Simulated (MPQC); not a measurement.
**CH2N (SMILES C=[N]) at 6 levels**

Aim: a comparison of 6 runs (UHF/STO-3G, UHF/3-21G, UHF/def2-SVP, UBP86/STO-3G, UB3LYP/6-31G*, UPBE0/def2-SVP) of CH2N. 

Program for the calculation: MPQC 2.3.1.

## (1) The structure to begin with

CH2N has 4 atoms, charge 0, and is taken as a doublet. As SMILES, `C=[N]`. The shape is that of a GFN2-xTB optimisation.

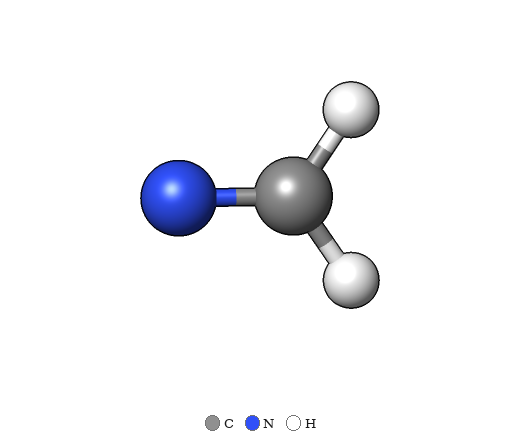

The structure, seen from a chosen angle (carbon grey, nitrogen blue, hydrogen white).

## (2) Energy and forces at UHF/STO-3G (run 1)

Input file input.in:

```
% emacs should use -*- KeyVal -*- mode
molecule<Molecule>: (
    symmetry = c1
    unit = bohr
    { atoms geometry } = {
        C  [ 0.00512116     0.00360938    -0.00011338 ]
        N  [ 1.37632533     1.11325656     1.46589835 ]
        H  [ -1.63468869     0.86704414    -0.92980195 ]
        H  [ 0.25326110    -1.98391007    -0.53598302 ]
    }
)
basis<GaussianBasisSet>: (
    name = "STO-3G"
    molecule = $:molecule
    basisdir = "."
    puream = yes
)
mpqc: (
    checkpoint = no
    savestate = no
    restart = no
    do_energy = yes
    do_gradient = yes
    optimize = no
    mole<UHF>: (
        molecule = $:molecule
        basis = $:basis
        total_charge = 0
        multiplicity = 2
        memory = 1000000000
        print_evals = yes
        print_npa = yes
        maxiter = 120
        value_accuracy = 1e-08
        guess_wavefunction<UHF>: (
            molecule = $:molecule
            total_charge = 0
            multiplicity = 2
            memory = 1000000000
            value_accuracy = 1e-3
            basis<GaussianBasisSet>: (
                name = "STO-2G"
                molecule = $:molecule
            )
        )
    )
)
```

The basis set STO-3G is read from a file made from the Basis Set Exchange's data (not shown).

The run is started by

```
$ mpqc input.in > input.out
```

Output:

```text
MPQC: Massively Parallel Quantum Chemistry
[...]
      USCF::init: total charge = 0
[...]
      iter     1 energy =  -89.1964443977 delta = 4.95397e-01
[...]
  <S^2>      = 1.002050
  total scf energy =  -92.2378184107
[...]
Value of the MolecularEnergy:  -92.2378184107
  Gradient of the MolecularEnergy:
      1    0.1104997239
      2    0.0893492081
      3    0.1170384143
      4   -0.1025783647
      5   -0.0830151880
      6   -0.1093517411
      7   -0.0037740325
      8   -0.0034751808
      9   -0.0038141626
     10   -0.0041473267
     11   -0.0028588393
     12   -0.0038725106
[...]
      symmetry = c1
[...]
      nbasis = 12
[...]
    nalpha = 8
    nbeta = 7
[...]
```

Run time: 0.12 s. Hardware: 1 thread of Arm Neoverse V2, shared host.

## (3) Energy and forces at UHF/3-21G (run 2)

Input file job.in:

```
% emacs should use -*- KeyVal -*- mode
molecule<Molecule>: (
  symmetry = c1
  unit = angstrom
  { atoms geometry } = {
    C  [ 0.002710       0.001910      -0.000060 ]
    N  [ 0.728320       0.589110       0.775720 ]
    H  [ -0.865040       0.458820      -0.492030 ]
    H  [ 0.134020      -1.049840      -0.283630 ]
  }
)
basis<GaussianBasisSet>: (
  name = "3-21G"
  molecule = $:molecule
  basisdir = "."
  puream = yes
)
mpqc: (
  checkpoint = no
  savestate = no
  restart = no
  do_energy = yes
  do_gradient = yes
  optimize = no
  mole<UHF>: (
    molecule = $:molecule
    basis = $:basis
    total_charge = 0
    multiplicity = 2
    memory = 1000000000
    print_evals = yes
    print_npa = yes
    maxiter = 120
    value_accuracy = 1e-08
    guess_wavefunction<UHF>: (
      molecule = $:molecule
      total_charge = 0
      multiplicity = 2
      memory = 1000000000
      value_accuracy = 1e-3
      basis<GaussianBasisSet>: (
        name = "STO-3G"
        molecule = $:molecule
      )
    )
  )
)
```

The basis set 3-21G is read from a file made from the Basis Set Exchange's data (not shown).

The run is started by

```
$ mpqc job.in > job.out
```

Output:

```text
MPQC: Massively Parallel Quantum Chemistry
[...]
      USCF::init: total charge = 0
[...]
      iter     1 energy =  -91.9530989108 delta = 4.95081e-01
[...]
  <S^2>      = 0.932899
  total scf energy =  -92.9014484866
[...]
Value of the MolecularEnergy:  -92.9014484866
  Gradient of the MolecularEnergy:
      1    0.0557318732
      2    0.0450121702
      3    0.0584289221
      4   -0.0441589052
      5   -0.0357366610
      6   -0.0468946490
      7   -0.0083720169
      8   -0.0007607950
      9   -0.0063166092
     10   -0.0032009511
     11   -0.0085147143
     12   -0.0052176639
[...]
      symmetry = c1
[...]
      nbasis = 22
[...]
    nalpha = 8
    nbeta = 7
[...]
```

Run time: 0.18 s. Hardware: 1 thread of Arm Neoverse V2, shared host.

## (4) Energy and gradient at UHF/def2-SVP (run 3)

Changes to input.in since step 2:

```diff
@@ -1,10 +1,9 @@
-% emacs should use -*- KeyVal -*- mode
 molecule<Molecule>: (
     symmetry = c1
-    unit = bohr
+    unit = angstrom
     { atoms geometry } = {
-        C  [ 0.00512116     0.00360938    -0.00011338 ]
-        N  [ 1.37632533     1.11325656     1.46589835 ]
-        H  [ -1.63468869     0.86704414    -0.92980195 ]
-        H  [ 0.25326110    -1.98391007    -0.53598302 ]
+        C  [ 0.002710 0.001910 -0.000060 ]
+        N  [ 0.728320 0.589110 0.775720 ]
+        H  [ -0.865040 0.458820 -0.492030 ]
+        H  [ 0.134020 -1.049840 -0.283630 ]
     }
@@ -12,3 +11,3 @@
 basis<GaussianBasisSet>: (
-    name = "STO-3G"
+    name = "def2-SVP"
     molecule = $:molecule
@@ -41,3 +40,3 @@
             basis<GaussianBasisSet>: (
-                name = "STO-2G"
+                name = "3-21G"
                 molecule = $:molecule
```

The basis set def2-SVP is read from a file made from the Basis Set Exchange's data (not shown).

The run is started by

```
$ mpqc input.in > input.out
```

Output:

```text
MPQC: Massively Parallel Quantum Chemistry
[...]
      USCF::init: total charge = 0
[...]
      iter     1 energy =  -92.1314806145 delta = 2.16755e-01
[...]
  <S^2>      = 0.897595
  total scf energy =  -93.3558247692
[...]
Value of the MolecularEnergy:  -93.3558247692
  Gradient of the MolecularEnergy:
      1    0.0407793658
      2    0.0329259024
      3    0.0425272375
      4   -0.0321551534
      5   -0.0260219799
      6   -0.0340720926
      7   -0.0024535026
      8   -0.0062817761
      9   -0.0038484677
     10   -0.0061707099
     11   -0.0006221464
     12   -0.0046066772
[...]
      symmetry = c1
[...]
      nbasis = 38
[...]
    nalpha = 8
    nbeta = 7
[...]
```

Run time: 0.72 s. Hardware: 1 thread of Arm Neoverse V2, shared host.

Runs 4 to 5 aren't shown in full; the table further down has their settings and results.

## (5) Energy and gradient at UPBE0/def2-SVP (run 6)

Input file job.in:

```
% CH2N
molecule<Molecule>: (
  symmetry = c1
  unit = angstrom
  { atoms geometry } = {
    C  [ 0.002710 0.001910 -0.000060 ]
    N  [ 0.728320 0.589110 0.775720 ]
    H  [ -0.865040 0.458820 -0.492030 ]
    H  [ 0.134020 -1.049840 -0.283630 ]
  }
)
basis<GaussianBasisSet>: (
  name = "def2-SVP"
  molecule = $:molecule
  basisdir = "."
  puream = yes
)
mpqc: (
  checkpoint = no
  savestate = no
  restart = no
  do_energy = yes
  do_gradient = yes
  optimize = no
  mole<UKS>: (
    molecule = $:molecule
    basis = $:basis
    total_charge = 0
    multiplicity = 2
    memory = 1000000000
    print_evals = yes
    print_npa = yes
    maxiter = 120
    value_accuracy = 1e-08
    functional<SumDenFunctional>: (
      a0 = 0.25
      coefs = [ 0.75 1 ]
      funcs: [ <PBEXFunctional>: () <PBECFunctional>: () ]
    )
    integrator<RadialAngularIntegrator>: ( grid = xfine )
    guess_wavefunction<UHF>: (
      molecule = $:molecule
      total_charge = 0
      multiplicity = 2
      memory = 1000000000
      value_accuracy = 1e-3
      basis<GaussianBasisSet>: (
        name = "STO-3G"
        molecule = $:molecule
      )
    )
  )
)
```

The basis set def2-SVP is read from a file made from the Basis Set Exchange's data (not shown).

The run is started by

```
$ mpqc job.in > job.out
```

Output:

```text
MPQC: Massively Parallel Quantum Chemistry
[...]
      USCF::init: total charge = 0
[...]
      iter     1 energy =  -91.9530989108 delta = 4.95081e-01
[...]
  Integrated electron density error = 0.000076222103
  iter     1 energy =  -93.6663374667 delta = 1.40045e-01
  Integrated electron density error = 0.000107470849
  iter     2 energy =  -93.7857327136 delta = 2.52586e-02
[...]
  Integrated electron density error = 0.000000031973
  iter    23 energy =  -93.7932767499 delta = 1.84166e-08
  Integrated electron density error = 0.000000031973
  iter    24 energy =  -93.7932767499 delta = 1.34607e-08
  Integrated electron density error = 0.000000031973
  iter    25 energy =  -93.7932767499 delta = 1.11586e-08
[...]
  <S^2>      = 0.761398
  total scf energy =  -93.7932767499
[...]
  Integrated electron density error = 0.000000030240
  Total Gradient:
[...]
Value of the MolecularEnergy:  -93.7932767499
  Gradient of the MolecularEnergy:
      1    0.0251634097
      2    0.0202989313
      3    0.0260721059
      4   -0.0268361084
      5   -0.0217096806
      6   -0.0284079113
      7    0.0067375089
      8   -0.0082242361
      9    0.0023921078
     10   -0.0050648103
     11    0.0096349854
     12   -0.0000563024
[...]
        symmetry = c1
[...]
        nbasis = 38
[...]
      nalpha = 8
      nbeta = 7
[...]
```

Run time: 20 s. Hardware: 1 thread of Arm Neoverse V2, shared host.

## (6) The series

```csv
run,level,starting guess,integration grid,energy (Eh),⟨S²⟩,largest force (eV/Å),wall time
1,UHF/STO-3G,STO-2G,–,-92.237818,1.002,9.467,0.12 s
2,UHF/3-21G,STO-3G,–,-92.901448,0.933,4.754,0.18 s
3,UHF/def2-SVP,3-21G,–,-93.355825,0.898,3.471,0.72 s
4,UBP86/STO-3G,MINI (Huzinaga),xfine,-92.759725,0.756,8.652,3.3 s
5,UB3LYP/6-31G* (spherical functions),huckel STO-3G,xfine,-93.977718,0.759,2.753,14 s
6,UPBE0/def2-SVP,STO-3G,xfine,-93.793277,0.761,2.299,20 s
```

## (7) What came out

| quantity | value |
| --- | --- |
| run 6: total energy | -93.79328 Eh |
| run 6: ⟨S²⟩ | 0.761 |
| run 6: largest force on an atom | 2.299 eV/Å |

Totals of different functionals can't be ranked against each other. In runs 1, 4 the basis is minimal, so the values are rough. Spin contamination of the reference: run 1 ⟨S²⟩ = 1.00, run 2 ⟨S²⟩ = 0.93, run 3 ⟨S²⟩ = 0.90. All runs together took 38 s, the longest 20 s.
